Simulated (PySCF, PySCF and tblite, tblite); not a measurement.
# C6H6F2: conformers and averaged spectra

Aim: find the conformers of C6H6F2 (`F/C=C1C=C/1CCF`), weigh them, and average their properties.

Programs: PySCF 2.14.0 with density-fitted response routines of our own, and tblite 0.8.0. All values are computed, except where a source is named. Atoms count from 0 throughout.

### 1 The molecule as given

14 atoms, charge 0, multiplicity 1; geometry from: MMFF94s geometry.

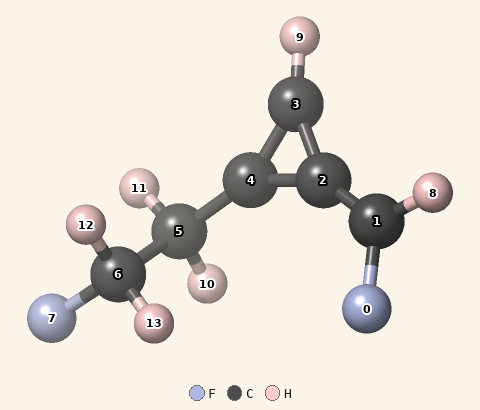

The starting geometry (fluorine light blue, carbon dark grey, hydrogen pink), atoms numbered.

### 2 GFN2-xTB relaxation, conformer 1

The job: settings as JSON, then the geometry in Å.

```
{"job": {"xc": "GFN2-xTB", "basis": "xTB", "kind": "relax"}, "charge": 0, "multiplicity": 1}
F      2.227900    -1.786100    -0.124700
C      2.419300    -0.449600    -0.178500
C      1.442200     0.390300    -0.259900
C      0.931700     1.690200    -0.353000
C      0.084800     0.668000    -0.349000
C     -1.265400     0.142700    -0.422300
C     -1.599600    -0.731400     0.769600
F     -2.885000    -1.146500     0.657500
H      3.480300    -0.218000    -0.113500
H      1.028000     2.731000    -0.376800
H     -1.398000    -0.439400    -1.340900
H     -1.988600     0.960800    -0.474600
H     -1.518000    -0.187400     1.728100
H     -0.960100    -1.625000     0.816000
```

The run is started by

```sh
OMP_NUM_THREADS=1 python ens_run.py task.json out
```

This one command runs the whole study; its stages follow in the order run.

What it wrote:

```text
step      E/eV     max force
  0    -686.81164    3.061
  1    -686.89891    3.237
  2    -686.96321    1.550
  3    -686.99717    0.313
  4    -687.00459    0.195
  5    -687.01055    0.182
  6    -687.01339    0.195
  7    -687.01683    0.142
  8    -687.01851    0.139
  9    -687.01930    0.061
 10    -687.01975    0.053
 11    -687.02014    0.052
 12    -687.02044    0.053
 13    -687.02069    0.059
 14    -687.02094    0.050
 15    -687.02124    0.050
 16    -687.02156    0.059
 17    -687.02186    0.060
 18    -687.02214    0.051
 19    -687.02236    0.044
 20    -687.02255    0.035
 21    -687.02255    0.035
 22    -687.02262    0.026
 23    -687.02277    0.066
 24    -687.02284    0.037
 25    -687.02292    0.062
 26    -687.02310    0.061
 27    -687.02321    0.031
 28    -687.02335    0.035
 29    -687.02354    0.058
 30    -687.02376    0.066
 31    -687.02400    0.047
 32    -687.02427    0.052
 33    -687.02457    0.054
 34    -687.02487    0.056
 35    -687.02520    0.049
 36    -687.02556    0.052
 37    -687.02595    0.056
 38    -687.02633    0.058
 39    -687.02674    0.062
 40    -687.02728    0.079
 41    -687.02803    0.110
 42    -687.02889    0.106
 43    -687.02969    0.064
 44    -687.03040    0.064
 45    -687.03104    0.075
 46    -687.03187    0.101
 47    -687.03274    0.089
 48    -687.03335    0.049
 49    -687.03366    0.034
 50    -687.03387    0.033
 51    -687.03411    0.043
 52    -687.03436    0.047
 53    -687.03466    0.053
 54    -687.03501    0.052
 55    -687.03555    0.052
 56    -687.03598    0.058
 57    -687.03659    0.051
 58    -687.03702    0.050
 59    -687.03745    0.049
 60    -687.03787    0.069
 61    -687.03832    0.074
 62    -687.03868    0.051
 63    -687.03889    0.035
 64    -687.03902    0.030
 65    -687.03915    0.033
 66    -687.03928    0.034
 67    -687.03944    0.038
 68    -687.03961    0.046
 69    -687.03981    0.045
 70    -687.04007    0.046
 71    -687.04038    0.053
 72    -687.04071    0.058
 73    -687.04100    0.043
 74    -687.04125    0.040
 75    -687.04148    0.040
 76    -687.04174    0.050
 77    -687.04205    0.056
 78    -687.04239    0.060
 79    -687.04271    0.054
 80    -687.04305    0.047
 81    -687.04345    0.059
 82    -687.04400    0.065
 83    -687.04465    0.085
 84    -687.04524    0.076
 85    -687.04565    0.046
 86    -687.04589    0.051
 87    -687.04602    0.075
 88    -687.04623    0.071
 89    -687.04645    0.051
 90    -687.04668    0.044
 91    -687.04687    0.041
 92    -687.04701    0.026
 93    -687.04709    0.021
 94    -687.04714    0.020
 95    -687.04722    0.017
 96    -687.04726    0.018
 97    -687.04730    0.014
 98    -687.04733    0.013
 99    -687.04735    0.013
100    -687.04737    0.012
101    -687.04739    0.012
102    -687.04742    0.010
103    -687.04744    0.009
104    -687.04745    0.010
105    -687.04746    0.010
106    -687.04748    0.010
107    -687.04750    0.011
108    -687.04751    0.010
109    -687.04753    0.010
110    -687.04755    0.012
111    -687.04758    0.017
112    -687.04762    0.018
113    -687.04765    0.018
114    -687.04767    0.015
115    -687.04769    0.012
116    -687.04772    0.011
117    -687.04773    0.008
118    -687.04773    0.006
119    -687.04774    0.007
120    -687.04775    0.007
121    -687.04776    0.005
122    -687.04776    0.005
123    -687.04776    0.005
124    -687.04776    0.006
125    -687.04777    0.006
126    -687.04778    0.006
127    -687.04778    0.007
128    -687.04779    0.007
129    -687.04779    0.006
130    -687.04780    0.006
131    -687.04781    0.005
132    -687.04782    0.005
133    -687.04782    0.004
134    -687.04782    0.004
135    -687.04782    0.004
136    -687.04783    0.003
```

Relaxing gained 0.236 eV and moved the atoms by 0.46 Å on average (rms).

GFN2-xTB relaxation, conformer 2:

The job: settings as JSON, then the geometry in Å.

```
{"job": {"xc": "GFN2-xTB", "basis": "xTB", "kind": "relax"}, "charge": 0, "multiplicity": 1}
F      1.972600    -2.089600    -0.188200
C      2.333600    -0.801000    -0.026300
C      1.491000     0.176400    -0.087700
C      1.161100     1.534000    -0.049000
C      0.200700     0.651700    -0.275800
C     -1.186900     0.330700    -0.568700
C     -1.805200    -0.548000     0.500900
F     -1.953200     0.170700     1.655700
H      3.401500    -0.729500     0.182300
H      1.390600     2.546700     0.085500
H     -1.244900    -0.181700    -1.534900
H     -1.764300     1.255000    -0.646300
H     -1.201300    -1.430500     0.739600
H     -2.796000    -0.885700     0.190600
```

What it wrote:

```text
step      E/eV     max force
  0    -686.81510    3.174
  1    -686.88447    3.565
  2    -686.96937    1.442
  3    -686.99907    0.407
  4    -687.00676    0.212
  5    -687.01287    0.281
  6    -687.01606    0.208
  7    -687.02020    0.191
  8    -687.02276    0.142
  9    -687.02347    0.058
 10    -687.02408    0.056
 11    -687.02452    0.072
 12    -687.02488    0.069
 13    -687.02519    0.067
 14    -687.02554    0.062
 15    -687.02590    0.077
 16    -687.02625    0.060
 17    -687.02653    0.051
 18    -687.02674    0.047
 19    -687.02690    0.039
 20    -687.02690    0.039
 21    -687.02696    0.036
 22    -687.02707    0.030
 23    -687.02713    0.038
 24    -687.02721    0.029
 25    -687.02733    0.027
 26    -687.02745    0.028
 27    -687.02753    0.024
 28    -687.02764    0.027
 29    -687.02774    0.026
 30    -687.02785    0.031
 31    -687.02798    0.036
 32    -687.02814    0.032
 33    -687.02833    0.044
 34    -687.02851    0.047
 35    -687.02869    0.032
 36    -687.02883    0.032
 37    -687.02896    0.029
 38    -687.02906    0.025
 39    -687.02916    0.034
 40    -687.02925    0.038
 41    -687.02933    0.029
 42    -687.02941    0.022
 43    -687.02947    0.021
 44    -687.02953    0.021
 45    -687.02958    0.020
 46    -687.02963    0.022
 47    -687.02968    0.021
 48    -687.02974    0.023
 49    -687.02981    0.025
 50    -687.02989    0.023
 51    -687.02997    0.029
 52    -687.03007    0.031
 53    -687.03017    0.027
 54    -687.03026    0.024
 55    -687.03034    0.025
 56    -687.03041    0.028
 57    -687.03050    0.036
 58    -687.03060    0.032
 59    -687.03070    0.024
 60    -687.03078    0.022
 61    -687.03084    0.022
 62    -687.03091    0.028
 63    -687.03099    0.024
 64    -687.03107    0.025
 65    -687.03116    0.023
 66    -687.03123    0.024
 67    -687.03129    0.022
 68    -687.03134    0.019
 69    -687.03140    0.019
 70    -687.03146    0.018
 71    -687.03151    0.021
 72    -687.03158    0.021
 73    -687.03168    0.034
 74    -687.03182    0.045
 75    -687.03199    0.041
 76    -687.03215    0.039
 77    -687.03230    0.037
 78    -687.03250    0.039
 79    -687.03274    0.054
 80    -687.03296    0.044
 81    -687.03309    0.026
 82    -687.03317    0.022
 83    -687.03325    0.037
 84    -687.03334    0.040
 85    -687.03348    0.031
 86    -687.03359    0.040
 87    -687.03363    0.032
 88    -687.03367    0.016
 89    -687.03371    0.016
 90    -687.03372    0.013
 91    -687.03374    0.008
 92    -687.03375    0.007
 93    -687.03375    0.005
 94    -687.03375    0.005
 95    -687.03376    0.005
 96    -687.03376    0.005
 97    -687.03376    0.004
 98    -687.03376    0.004
```

The energy fell by 0.219 eV, and the atoms moved 0.19 Å (root mean square).

GFN2-xTB relaxation, conformer 3:

The job: settings as JSON, then the geometry in Å.

```
{"job": {"xc": "GFN2-xTB", "basis": "xTB", "kind": "relax"}, "charge": 0, "multiplicity": 1}
F      2.843100    -1.825700     0.028500
C      2.758700    -0.474800     0.044800
C      1.628400     0.150300     0.043600
C      0.872600     1.328100     0.036100
C      0.239700     0.160400     0.016800
C     -0.969500    -0.641800    -0.037200
C     -2.232100     0.198000    -0.124200
F     -2.401600     0.887900     1.044500
H      3.750800    -0.036600     0.087200
H      0.755800     2.367900     0.068300
H     -1.013500    -1.269800     0.861200
H     -0.925000    -1.312000    -0.900500
H     -3.112500    -0.447100    -0.245000
H     -2.195400     0.914900    -0.946300
```

What it wrote:

```text
step      E/eV     max force
  0    -686.83069    3.003
  1    -686.90578    3.190
  2    -686.96989    1.405
  3    -686.99876    0.290
  4    -687.00515    0.172
  5    -687.01010    0.179
  6    -687.01257    0.201
  7    -687.01554    0.134
  8    -687.01682    0.086
  9    -687.01738    0.084
 10    -687.01771    0.060
 11    -687.01798    0.041
 12    -687.01815    0.030
 13    -687.01815    0.030
 14    -687.01820    0.030
 15    -687.01830    0.036
 16    -687.01835    0.037
 17    -687.01844    0.054
 18    -687.01862    0.063
 19    -687.01873    0.051
 20    -687.01886    0.040
 21    -687.01897    0.033
 22    -687.01905    0.024
 23    -687.01910    0.023
 24    -687.01915    0.022
 25    -687.01919    0.019
 26    -687.01922    0.013
 27    -687.01923    0.011
 28    -687.01925    0.015
 29    -687.01926    0.014
 30    -687.01928    0.011
 31    -687.01929    0.008
 32    -687.01929    0.007
 33    -687.01930    0.007
 34    -687.01930    0.006
 35    -687.01931    0.006
 36    -687.01931    0.008
 37    -687.01932    0.007
 38    -687.01932    0.006
 39    -687.01933    0.006
 40    -687.01933    0.008
 41    -687.01934    0.011
 42    -687.01935    0.010
 43    -687.01936    0.011
 44    -687.01937    0.011
 45    -687.01939    0.011
 46    -687.01939    0.010
 47    -687.01940    0.005
 48    -687.01940    0.004
 49    -687.01940    0.003
```

Hardware: 1 thread of Arm Neoverse V1, shared host.

The energy fell by 0.189 eV, and the atoms moved 0.04 Å (root mean square).

### 3 GFN2-xTB relaxation, conformer 4

The job: settings as JSON, then the geometry in Å.

```
{"job": {"xc": "GFN2-xTB", "basis": "xTB", "kind": "relax"}, "charge": 0, "multiplicity": 1}
F      3.164500    -0.083300    -1.233500
C      2.804900    -0.069400     0.057800
C      1.568900    -0.045600     0.454200
C      0.588400    -0.011000     1.430200
C      0.208100    -0.007900     0.181700
C     -0.804900     0.021600    -0.865900
C     -2.214600     0.061300    -0.315000
F     -3.084800     0.087800    -1.349000
H      3.684400    -0.101200     0.707500
H      0.269000    -0.013400     2.449400
H     -0.698600    -0.856200    -1.514600
H     -0.653600     0.891600    -1.507800
H     -2.397600     0.953500     0.305000
H     -2.434900    -0.828400     0.288800
```

What it wrote:

```text
step      E/eV     max force
  0    -686.76985    4.250
  1    -686.66565    6.311
  2    -686.97514    1.073
  3    -686.98856    0.961
  4    -687.00169    0.281
  5    -687.00752    0.223
  6    -687.01206    0.179
  7    -687.01550    0.189
  8    -687.01851    0.126
  9    -687.01976    0.066
 10    -687.02009    0.038
 11    -687.02009    0.038
 12    -687.02017    0.034
 13    -687.02032    0.032
 14    -687.02036    0.033
 15    -687.02042    0.030
 16    -687.02052    0.035
 17    -687.02059    0.038
 18    -687.02072    0.034
 19    -687.02084    0.028
 20    -687.02095    0.035
 21    -687.02105    0.033
 22    -687.02113    0.026
 23    -687.02119    0.021
 24    -687.02123    0.016
 25    -687.02126    0.011
 26    -687.02127    0.010
 27    -687.02129    0.009
 28    -687.02130    0.008
 29    -687.02131    0.007
 30    -687.02132    0.007
 31    -687.02133    0.007
 32    -687.02134    0.009
 33    -687.02135    0.010
 34    -687.02136    0.012
 35    -687.02138    0.013
 36    -687.02140    0.013
 37    -687.02143    0.016
 38    -687.02145    0.014
 39    -687.02147    0.011
 40    -687.02148    0.010
 41    -687.02149    0.008
 42    -687.02150    0.008
 43    -687.02151    0.004
 44    -687.02151    0.003
```

Hardware: 1 thread of Arm Neoverse V1, shared host.

Gain 0.252 eV; displacement 0.05 Å root mean square.

### 4 Shieldings, conformer 1: PBE0/pcSseg-1

The job: settings as JSON, then the geometry in Å.

```
{"job": {"xc": "PBE0", "basis": "pcSseg-1", "kind": "nmr", "pop": true}, "charge": 0, "multiplicity": 1}
F      2.015233    -1.691000     0.545988
C      2.348460    -0.434902     0.113629
C      1.415763     0.416357    -0.222232
C      0.931684     1.700314    -0.692478
C      0.019034     0.787193    -0.400196
C     -1.365789     0.327465    -0.291786
C     -1.459663    -0.914296     0.593761
F     -2.755085    -1.367217     0.612989
H      3.413127    -0.279523     0.096556
H      1.195258     2.671145    -1.031405
H     -1.738781     0.077992    -1.291466
H     -2.000879     1.124676     0.105999
H     -1.182782    -0.691481     1.628985
H     -0.836258    -1.727195     0.209488
```

What it wrote:

```text
coarse grid: 12408 points
cycle   1  E = -431.1665722187  dE =  1.289e+00  |g| = 5.946e-01  |ddm| = 3.507e+00
cycle   2  E = -431.1347036154  dE =  3.187e-02  |g| = 7.987e-01  |ddm| = 1.446e+00
cycle   3  E = -431.2280597884  dE = -9.336e-02  |g| = 7.254e-02  |ddm| = 8.404e-01
cycle   4  E = -431.2288740184  dE = -8.142e-04  |g| = 3.601e-02  |ddm| = 9.367e-02
cycle   5  E = -431.2291600892  dE = -2.861e-04  |g| = 1.246e-02  |ddm| = 4.342e-02
cycle   6  E = -431.2291937231  dE = -3.363e-05  |g| = 3.771e-03  |ddm| = 1.251e-02
cycle   7  E = -431.2291966845  dE = -2.961e-06  |g| = 1.140e-03  |ddm| = 3.839e-03
final grid: 122688 points
cycle   8  E = -431.2902629808  dE = -3.655e-05  |g| = 8.091e-03  |ddm| = 3.553e-02
cycle   9  E = -431.2902544124  dE =  8.568e-06  |g| = 1.103e-02  |ddm| = 1.661e-02
cycle  10  E = -431.2902772758  dE = -2.286e-05  |g| = 1.360e-03  |ddm| = 9.937e-03
cycle  11  E = -431.2902776161  dE = -3.403e-07  |g| = 2.227e-04  |ddm| = 1.400e-03
cycle  12  E = -431.2902776230  dE = -6.944e-09  |g| = 1.419e-04  |ddm| = 3.406e-04
cycle  13  E = -431.2902776277  dE = -4.695e-09  |g| = 1.988e-05  |ddm| = 1.484e-04
cycle  14  E = -431.2902776278  dE = -7.685e-11  |g| = 8.921e-06  |ddm| = 2.278e-05
converged SCF energy = -431.2902776278

GIAO shielding tensors (ppm)
atom      isotropic    diamagn.    paramagn.     s11        s22        s33       span
  0 F      369.357     476.739    -107.383    350.801    364.110    393.159     42.358
  1 C       60.188     245.032    -184.844     14.643     79.370     86.550     71.907
  2 C       81.968     258.763    -176.795    -19.647     52.863    212.687    232.335
  3 C       65.615     256.450    -190.835    -54.119     66.578    184.384    238.503
  4 C       42.087     254.903    -212.816    -81.648     26.947    180.962    262.610
  5 C      157.487     245.833     -88.346    144.191    157.509    170.762     26.571
  6 C      101.542     244.521    -142.979     61.397     79.291    163.939    102.541
  7 F      418.667     468.151     -49.483    392.076    399.128    464.797     72.721
  8 H       24.935      27.946      -3.011     21.382     25.522     27.902      6.520
  9 H       24.379      34.305      -9.926     21.717     24.632     26.788      5.071
 10 H       28.602      27.908       0.694     24.624     27.401     33.780      9.156
 11 H       28.433      27.740       0.693     24.245     27.912     33.142      8.896
 12 H       26.662      29.534      -2.872     22.614     27.604     29.768      7.154
 13 H       26.255      29.921      -3.666     21.190     26.404     31.171      9.981
```

Run time: 19 s. Hardware: 1 thread of Arm Neoverse V1, shared host; peak memory 0.73 GiB.

This run: HOMO -6.00 eV, LUMO -0.72 eV; dipole 3.37 D.

### 5 Shieldings, conformer 2: PBE0/pcSseg-1

The job: settings as JSON, then the geometry in Å.

```
{"job": {"xc": "PBE0", "basis": "pcSseg-1", "kind": "nmr", "pop": false}, "charge": 0, "multiplicity": 1}
F      1.801508    -2.110614     0.032823
C      2.282410    -0.828581     0.095518
C      1.477877     0.186420    -0.077077
C      1.162822     1.600434    -0.163434
C      0.161659     0.752702    -0.331586
C     -1.247791     0.422683    -0.561182
C     -1.725409    -0.624156     0.447233
F     -1.860138    -0.051002     1.687298
H      3.339879    -0.801408     0.292655
H      1.539194     2.591895    -0.115375
H     -1.351263    -0.001814    -1.563803
H     -1.869173     1.318547    -0.487657
H     -1.001885    -1.439187     0.546949
H     -2.710368    -1.016390     0.175472
```

What it wrote:

```text
coarse grid: 12408 points
cycle   1  E = -431.1650116397  dE =  1.287e+00  |g| = 6.004e-01  |ddm| = 3.492e+00
cycle   2  E = -431.1326947792  dE =  3.232e-02  |g| = 8.077e-01  |ddm| = 1.255e+00
cycle   3  E = -431.2283850338  dE = -9.569e-02  |g| = 6.722e-02  |ddm| = 7.186e-01
cycle   4  E = -431.2291015002  dE = -7.165e-04  |g| = 3.129e-02  |ddm| = 8.170e-02
cycle   5  E = -431.2293136682  dE = -2.122e-04  |g| = 1.077e-02  |ddm| = 3.620e-02
cycle   6  E = -431.2293371680  dE = -2.350e-05  |g| = 3.907e-03  |ddm| = 1.161e-02
cycle   7  E = -431.2293404244  dE = -3.256e-06  |g| = 9.904e-04  |ddm| = 3.752e-03
final grid: 122688 points
cycle   8  E = -431.2904753821  dE = -3.697e-05  |g| = 7.725e-03  |ddm| = 3.948e-02
cycle   9  E = -431.2904693047  dE =  6.077e-06  |g| = 1.010e-02  |ddm| = 1.468e-02
cycle  10  E = -431.2904886495  dE = -1.934e-05  |g| = 1.279e-03  |ddm| = 7.948e-03
cycle  11  E = -431.2904889308  dE = -2.813e-07  |g| = 1.877e-04  |ddm| = 1.232e-03
cycle  12  E = -431.2904889350  dE = -4.124e-09  |g| = 1.156e-04  |ddm| = 2.518e-04
cycle  13  E = -431.2904889380  dE = -3.068e-09  |g| = 2.283e-05  |ddm| = 1.379e-04
cycle  14  E = -431.2904889381  dE = -1.091e-10  |g| = 6.754e-06  |ddm| = 2.553e-05
converged SCF energy = -431.2904889381

GIAO shielding tensors (ppm)
atom      isotropic    diamagn.    paramagn.     s11        s22        s33       span
  0 F      368.435     476.286    -107.851    351.764    366.494    387.046     35.282
  1 C       59.468     245.589    -186.120     13.742     78.451     86.212     72.470
  2 C       81.143     259.200    -178.057    -21.372     52.760    212.041    233.413
  3 C       63.849     255.874    -192.026    -58.967     69.032    181.482    240.448
  4 C       37.989     253.414    -215.426    -84.530     28.152    170.344    254.874
  5 C      154.994     247.805     -92.811    143.517    149.325    172.140     28.622
  6 C      101.904     241.427    -139.523     69.090     84.067    152.555     83.464
  7 F      409.843     473.069     -63.226    368.158    400.291    461.078     92.920
  8 H       24.821      28.028      -3.207     21.293     25.440     27.729      6.436
  9 H       24.273      33.987      -9.714     21.472     24.552     26.794      5.322
 10 H       29.080      28.725       0.355     25.213     26.694     35.334     10.121
 11 H       28.315      27.763       0.552     24.500     27.502     32.943      8.443
 12 H       26.221      29.367      -3.146     23.021     25.663     29.977      6.956
 13 H       26.660      27.442      -0.783     22.616     26.658     30.705      8.090
```

It took 17 s on 1 thread of Arm Neoverse V1, shared host; peak memory 0.86 GiB.

Key values: HOMO -5.90 eV, LUMO -0.55 eV; dipole 3.09 D.

(Part 1 of 3 ends here.)
